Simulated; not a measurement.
# Phonon dispersion of AlN

AlN, cubic, space group Pm3̄m (No. 221), a = 2.570 Å. The phonons were computed with LDA by linear response on a 4 × 4 × 4 mesh of wavevectors (a plane-wave cutoff of 420 eV and 16 × 16 × 16 k-points), at the computed lattice constants.

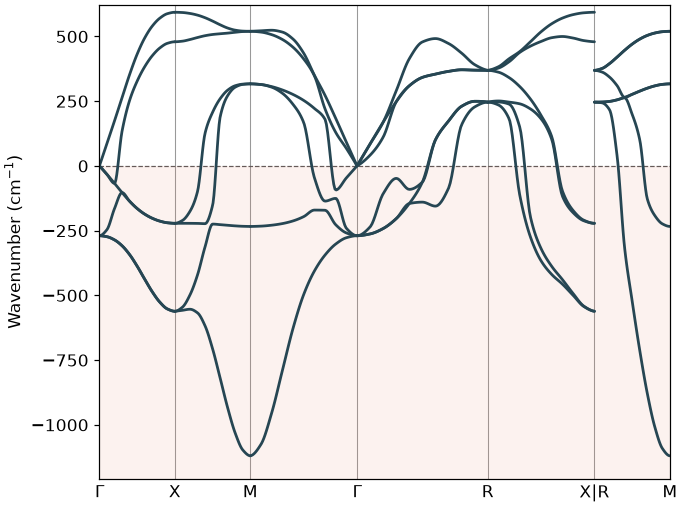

Imaginary frequencies are drawn below zero, as usual. Five branches dip below zero; the softest mode has 1120i cm⁻¹, at M. A static lattice of this kind isn't a minimum of the energy with LDA: displacing the atoms along the softest mode lowers it. In it N has 100 % of the kinetic energy. Interpolated over the whole Brillouin zone, roughly 40 % of the modes are imaginary. Whether the structure survives at higher temperature isn't settled by this: that takes anharmonic calculations.

This is a hypothetical crystal: its structure was drawn up for calculations, not measured.

Cost of the run (DFPT phonons, LDA, AlN, 2 atoms, k-mesh 16×16×16, cutoff 420 eV, q-mesh 4×4×4): 97 s of wall time on 4 threads of Arm Neoverse V1, shared host.
